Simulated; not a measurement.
**How methods differ on BH2Br (SMILES [H]B([H])Br)**

BH2Br has 4 atoms, charge 0, and is taken as a singlet. SMILES: `[H]B([H])Br`. Geometry: relaxed at GFN2-xTB.

```xyz
4

B     0.0910    0.1509   -0.0004
H     1.2598    0.1091    0.0153
H    -0.4901    1.1658   -0.0191
Br   -0.8607   -1.4257    0.0043
```

Each level gives the electronic atomisation energy (eV). The values are calculated. Electronic energies at fixed atoms, without zero-point motion or spin-orbit coupling.

```tsv
level	kind	program	value (eV)	less FCI/STO-3G	CPU time (all runs)
HF/STO-3G	Hartree–Fock	unnamed code	13.54	-0.61	0.27 s
BLYP/STO-3G	GGA	unnamed code	16.29	+2.14	3.3 s
r2SCAN/STO-3G	meta-GGA	unnamed code	16.52	+2.37	7.2 s
B3LYP/STO-3G	global hybrid	unnamed code	16.30	+2.15	1.9 s
BHLYP/STO-3G	global hybrid	unnamed code	15.94	+1.79	1.9 s
wB97X/STO-3G	range-separated hybrid	unnamed code	16.25	+2.10	8.7 s
MP2/STO-3G	perturbation theory	unnamed code	14.27	+0.12	0.29 s
CCSD(T)/STO-3G	coupled cluster or CI	unnamed code	14.14	-0.01	0.47 s
CCSDT/STO-3G	coupled cluster or CI	unnamed code	14.16	+0.01	1.2 s
FCI/STO-3G	exact in the basis	unnamed code	14.15	0.00	5.8 s
```

FCI/STO-3G is exact within its basis and frozen core, so for wave-function methods in that basis the difference is their error; functionals converge differently with the basis, so for them it is only a difference. All-electron rows without a relativistic Hamiltonian named are non-relativistic. The values span 13.54 to 16.52 eV. All rows use very small basis sets, so even the best lies far from the true value. In the correlated wave-function rows the outer d shell of Br is correlated, in sets not made for it. CPU times are rough (shared hosts): they show what a rung costs within a factor of a few.

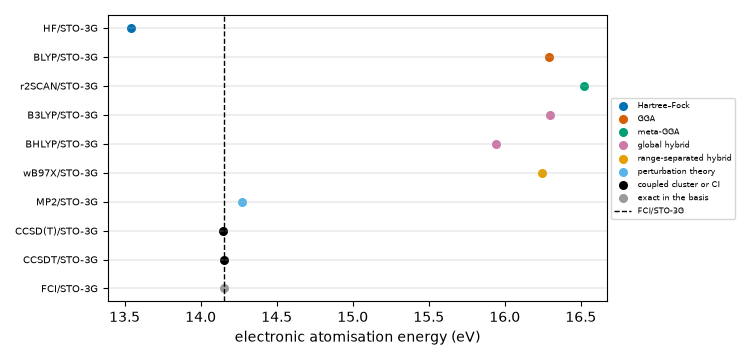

The values of the table, level by level.

Hardware used for the timed run behind this: one thread of Arm Neoverse V1. The machine was shared, and the program was a development build.
